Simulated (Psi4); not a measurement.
Run report: CH₄AlClO, frequency calculation

- system: CH₄AlClO, SMILES C[O][AlH][Cl]
- method: BLYP/STO-3G, RKS, dispersion D3(BJ) (Psi4 1.11)

The geometry was optimised with BLYP/STO-3G.

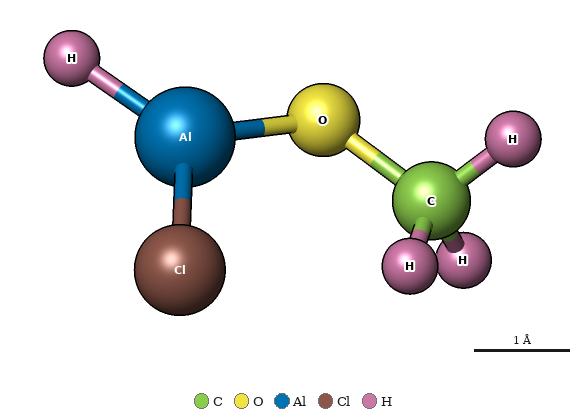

Figure 1. The structure as given in the input (ball-and-stick view, seen at a tilt). Sticks mark near contacts.

**Summary**

```tsv
quantity	value
outcome	converged
total energy	−808.906244 hartree
dispersion energy	−0.011984 hartree
basis functions	32
HOMO	−3.10 eV
LUMO	3.28 eV
dipole moment	1.99 D
hardware	1 thread of Intel Xeon @ 2.90GHz (Ice Lake), 64 GiB of memory available, shared host
wall time	2.4 min
peak memory	1.3 GiB
```

**Input file (run_ase.py)**
```python
import numpy as np
from ase.calculators.psi4 import Psi4
from ase import Atoms
from ase.vibrations import Vibrations

atoms = Atoms(['C', 'O', 'Al', 'Cl', 'H', 'H', 'H', 'H'], positions=[
    [0.039688, 1.031823, 0.244503],
    [0.840270, -0.062747, -0.352919],
    [0.099350, -1.594021, -0.444241],
    [-1.864108, -1.797583, 0.292029],
    [-0.078661, 1.858043, -0.502121],
    [-0.984043, 0.726746, 0.584922],
    [0.584463, 1.452462, 1.127833],
    [0.852109, -2.747507, -1.038188],
])
calc = Psi4(atoms=atoms, method='blyp-d3bj', basis='STO-3G', memory='1600MB', num_threads=1, charge=0, multiplicity=1, label='calc', reference='rks')
atoms.calc = calc

vib = Vibrations(atoms, delta=0.01)
vib.run()
vib.summary()
```

Command:
```bash
python run_ase.py
```

**Output**
```
gradient() will perform analytic gradient computation.

   => Loading Basis Set <=

    Name: STO-3G
    Role: ORBITAL
    Keyword: BASIS

   => BLYP-D3(BJ): Empirical Dispersion <=

        s6 =       1.000000
        s8 =       2.699600
        a1 =       0.429800
        a2 =       4.235900

         ---------------------------------------------------------
                                   SCF
                              RKS Reference
                        1 Threads,   1525 MiB Core
         ---------------------------------------------------------

  ==> Geometry <==

    Molecular point group: c1
    Full point group: C1

    Geometry (in Angstrom), charge = 0, multiplicity = 1:

       Center              X                  Y                   Z               Mass
    ------------   -----------------  -----------------  -----------------  -----------------
         C            0.552709355188     2.023457820247     0.290273818823    12.000000000000
         O            1.353291355188     0.928887820247    -0.307148181177    15.994914619570
         AL           0.612371355188    -0.602386179753    -0.398470181177    26.981538530000
         CL          -1.351086644812    -0.805948179753     0.337799818823    34.968852682000
         H            0.434360355188     2.849677820247    -0.456350181177     1.007825032230
         H           -0.471021644812     1.718380820247     0.630692818823     1.007825032230
         H            1.097484355188     2.444096820247     1.173603818823     1.007825032230
         H            1.365130355188    -1.755872179753    -0.982417181177     1.007825032230

  Running in c1 symmetry.

  Rotational constants: A =      0.26883  B =      0.09426  C =      0.07075 [cm^-1]
  Rotational constants: A =   8059.28941  B =   2825.81086  C =   2121.08055 [MHz]
  Nuclear repulsion =  197.464370268612953

  Charge       = 0
  Multiplicity = 1
  Electrons    = 48
  Nalpha       = 24
  Nbeta        = 24

  ==> Algorithm <==

  SCF Algorithm Type is DF.
  DIIS enabled.
  MOM disabled.
  Fractional occupation disabled.
  Guess Type is SAD.
  Energy threshold   = 1.00e-08
  Density threshold  = 1.00e-08
  Integral threshold = 1.00e-12

  ==> Primary Basis <==

  Basis Set: STO-3G
    Blend: STO-3G
    Number of shells: 20
    Number of basis functions: 32
    Number of Cartesian functions: 32
    Spherical Harmonics?: true
    Max angular momentum: 1

  ==> DFT Potential <==

   => LibXC <=

    Version 7.1.2

   => Composite Functional: BLYP-D3BJ2B <=

    BLYP GGA Exchange-Correlation Functional

    Deriv               =              1
    GGA                 =           TRUE
    Meta                =          FALSE

    Exchange Hybrid     =          FALSE
    MP2 Hybrid          =          FALSE

   => Exchange Functionals <=

    1.0000     XC_GGA_X_B88

   => Correlation Functionals <=

    1.0000     XC_GGA_C_LYP

   => LibXC Density Thresholds  <==

    XC_GGA_C_LYP:  1.00E-14
    XC_GGA_X_B88:  1.00E-15

   => Molecular Quadrature <=

    Radial Scheme          =       TREUTLER
    Pruning Scheme         =           NONE
    Nuclear Scheme         =       TREUTLER

    Blocking Scheme        =         OCTREE
    BS radius alpha        =              1
    Pruning alpha          =              1
    Radial Points          =             75
    Spherical Points       =            302
    Total Points           =         168939
    Total Blocks           =           1330
    Max Points             =            256
    Max Functions          =             30
    Weights Tolerance      =       1.00E-15

   => Loading Basis Set <=

    Name: (STO-3G AUX)
    Role: JKFIT
    Keyword: DF_BASIS_SCF

  ==> Integral Setup <==

  DFHelper Memory: AOs need 0.005 GiB; user supplied 1.003 GiB.
  SCF_SUBTYPE=INCORE selected. In-core MEM_DF algorithm will be used.
  Using in-core AOs.

  ==> MemDFJK: Density-Fitted J/K Matrices <==

    J tasked:                   Yes
    K tasked:                    No
    wK tasked:                   No
    Memory [MiB]:              1026
    Algorithm:                 Core
    Schwarz Cutoff:           1E-12
    Mask sparsity (%):       3.5156
    Fitting Condition:        1E-10

   => Auxiliary Basis Set <=

  Basis Set: (STO-3G AUX)
    Blend: DEF2-UNIVERSAL-JKFIT
    Number of shells: 150
    Number of basis functions: 480
    Number of Cartesian functions: 572
    Spherical Harmonics?: true
    Max angular momentum: 4

  Cached 100.0% of DFT collocation blocks in 0.115 [GiB].

  Minimum eigenvalue in the overlap matrix is 2.4975120727E-01.
  Reciprocal condition number of the overlap matrix is 1.1359546002E-01.
    Using symmetric orthogonalization.

  ==> Pre-Iterations <==

  SCF Guess: Superposition of Atomic Densities via on-the-fly atomic UHF (no occupation information).

   -------------------------
    Irrep   Nso     Nmo
   -------------------------
     A         32      32
   -------------------------
    Total      32      32
   -------------------------

  ==> Iterations <==

                           Total Energy        Delta E     RMS |[F,P]|

   @DF-RKS iter SAD:  -807.14793017937347   -8.07148e+02   0.00000e+00
   @DF-RKS iter   1:  -808.78105250388842   -1.63312e+00   1.22721e-02 ADIIS/DIIS
   @DF-RKS iter   2:  -808.12481427035220    6.56238e-01   3.62756e-02 ADIIS/DIIS
   @DF-RKS iter   3:  -808.87768343527978   -7.52869e-01   5.70106e-03 ADIIS/DIIS
   @DF-RKS iter   4:  -808.90378386070120   -2.61004e-02   1.79853e-03 ADIIS/DIIS
   @DF-RKS iter   5:  -808.90622088553573   -2.43702e-03   1.30529e-04 ADIIS/DIIS
   @DF-RKS iter   6:  -808.90623753716420   -1.66516e-05   2.72127e-05 DIIS
   @DF-RKS iter   7:  -808.90623840368983   -8.66526e-07   5.15063e-06 DIIS
   @DF-RKS iter   8:  -808.90623843173250   -2.80427e-08   1.52583e-06 DIIS
   @DF-RKS iter   9:  -808.90623843349965   -1.76715e-09   2.88967e-07 DIIS
   @DF-RKS iter  10:  -808.90623843355695   -5.72982e-11   1.12063e-08 DIIS
   @DF-RKS iter  11:  -808.90623843355706   -1.13687e-13   1.59520e-09 DIIS
  Energy and wave function converged.

  ==> Post-Iterations <==

   Electrons on quadrature grid:
      Ntotal   =   48.0000147724 ; deviation = 1.477e-05

    Orbital Energies [Eh]
    ---------------------

    Doubly Occupied:

       1A    -99.551803     2A    -54.873429     3A    -18.508328
       4A     -9.791398     5A     -8.858982     6A     -6.713566
       7A     -6.702587     8A     -6.701699     9A     -3.795571
      10A     -2.347008    11A     -2.346095    12A     -2.341865
      13A     -0.820315    14A     -0.624688    15A     -0.559743
      16A     -0.357251    17A     -0.337669    18A     -0.320510
      19A     -0.270023    20A     -0.217274    21A     -0.173968
      22A     -0.161727    23A     -0.137841    24A     -0.114037

    Virtual:

      25A      0.120355    26A      0.141902    27A      0.234548
      28A      0.357521    29A      0.367796    30A      0.386226
      31A      0.409820    32A      0.446218

    Final Occupation by Irrep:
              A
    DOCC [    24 ]
    NA   [    24 ]
    NB   [    24 ]

  @DF-RKS Final Energy:  -808.90623843355706

   => Energetics <=

    Nuclear Repulsion Energy =            197.4643702686129529
    One-Electron Energy =               -1514.9606383860498227
    Two-Electron Energy =                 570.9762362472094992
    DFT Exchange-Correlation Energy =     -62.3742197656526258
    Empirical Dispersion Energy =          -0.0119867976771752
    VV10 Nonlocal Energy =                  0.0000000000000000
    Total Energy =                       -808.9062384335570641

Computation Completed

Properties will be evaluated at   0.000000,   0.000000,   0.000000 [a0]

Properties computed using the SCF density matrix

 Multipole Moments:

 ------------------------------------------------------------------------------------
     Multipole            Electronic (a.u.)      Nuclear  (a.u.)        Total (a.u.)
 ------------------------------------------------------------------------------------

 L = 1.  Multiply by 2.5417464519 to convert [e a0] to [Debye]
 Dipole X            :         -2.2565055            2.9496642            0.6931587
 Dipole Y            :         -5.9275627            6.2285248            0.3009621
 Dipole Z            :         -0.6092754            0.4015126           -0.2077628
 Magnitude           :                                                    0.7837171

 ------------------------------------------------------------------------------------

	total time  =          2 seconds =       0.03 minutes

         ------------------------------------------------------------
                                   SCF GRAD
         ------------------------------------------------------------

  ==> Geometry <==

    Molecular point group: c1
    Full point group: C1

    Geometry (in Angstrom), charge = 0, multiplicity = 1:

       Center              X                  Y                   Z               Mass
    ------------   -----------------  -----------------  -----------------  -----------------
         C            0.552709355188     2.023457820247     0.290273818823    12.000000000000
         O            1.353291355188     0.928887820247    -0.307148181177    15.994914619570
         AL           0.612371355188    -0.602386179753    -0.398470181177    26.981538530000
         CL          -1.351086644812    -0.805948179753     0.337799818823    34.968852682000
         H            0.434360355188     2.849677820247    -0.456350181177     1.007825032230
         H           -0.471021644812     1.718380820247     0.630692818823     1.007825032230
         H            1.097484355188     2.444096820247     1.173603818823     1.007825032230
         H            1.365130355188    -1.755872179753    -0.982417181177     1.007825032230

  Nuclear repulsion =  197.464370268612953

  ==> Basis Set <==

  Basis Set: STO-3G
    Blend: STO-3G
    Number of shells: 20
    Number of basis functions: 32
    Number of Cartesian functions: 32
    Spherical Harmonics?: true
    Max angular momentum: 1

  ==> DFJKGrad: Density-Fitted SCF Gradients <==

    Gradient:                    1
    J tasked:                  Yes
    K tasked:                   No
    wK tasked:                  No
    Integrals threads:           1
    Memory [MiB]:             1144
    Schwarz Cutoff:          1E-12
    Fitting Condition:       1E-10

   => Auxiliary Basis Set <=

  Basis Set: (STO-3G AUX)
    Blend: DEF2-UNIVERSAL-JKFIT
    Number of shells: 150
    Number of basis functions: 480
    Number of Cartesian functions: 572
    Spherical Harmonics?: true
    Max angular momentum: 4

  ==> DFT Potential <==

   => LibXC <=

    Version 7.1.2

   => Composite Functional: BLYP-D3BJ2B <=

    BLYP GGA Exchange-Correlation Functional

    Deriv               =              1
    GGA                 =           TRUE
    Meta                =          FALSE

    Exchange Hybrid     =          FALSE
    MP2 Hybrid          =          FALSE

   => Exchange Functionals <=

    1.0000     XC_GGA_X_B88

   => Correlation Functionals <=

    1.0000     XC_GGA_C_LYP

   => LibXC Density Thresholds  <==

    XC_GGA_C_LYP:  1.00E-14
    XC_GGA_X_B88:  1.00E-15

   => Molecular Quadrature <=

    Radial Scheme          =       TREUTLER
    Pruning Scheme         =           NONE
    Nuclear Scheme         =       TREUTLER

    Blocking Scheme        =         OCTREE
    BS radius alpha        =              1
    Pruning alpha          =              1
    Radial Points          =             75
    Spherical Points       =            302
    Total Points           =         168939
    Total Blocks           =           1330
    Max Points             =            256
    Max Functions          =             30
    Weights Tolerance      =       1.00E-15

  -Total Gradient:
     Atom            X                  Y                   Z
    ------   -----------------  -----------------  -----------------
       1        0.000049221125     0.000158150652     0.000106468201
       2        0.000189323780     0.000134214696    -0.000045923929
       3        0.000849676774    -0.001170875979    -0.000902135751
       4        0.000190609938    -0.000137043408    -0.000062567778
       5       -0.000047686876     0.000157709071    -0.000067207141
       6       -0.000098721399     0.000030841947     0.000050993530
       7        0.000018777802     0.000139896861     0.000148660258
       8       -0.000775171664     0.000936713973     0.000681655350

	total time  =          1 seconds =       0.02 minutes
```

**Standard output**
```
---------------------
  #    meV     cm^-1
---------------------
  0    0.9i      6.9i
  1    0.2i      1.9i
  2    0.2i      1.6i
  3    0.1       1.2
  4    1.3      10.6
  5    2.3      18.4
  6   11.1      89.4
  7   19.9     160.6
  8   21.2     170.7
  9   43.1     347.9
 10   58.9     475.3
 11   68.9     555.4
 12   85.9     692.7
 13  102.9     830.2
 14  139.3    1123.7
 15  145.7    1175.3
 16  148.2    1195.3
 17  192.4    1551.6
 18  201.2    1623.0
 19  201.3    1623.4
 20  304.9    2458.9
 21  385.1    3105.7
 22  403.1    3251.4
 23  404.0    3258.2
---------------------
Zero-point energy: 1.470 eV
```

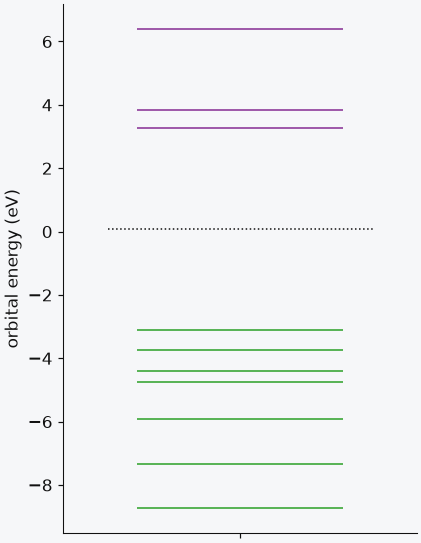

Figure 2. Orbital energies near the frontier; the dotted line parts filled from empty levels, and levels within 0.02 eV of each other stand side by side. Highest filled −3.10 eV, lowest empty 3.28 eV, 6.38 eV apart.
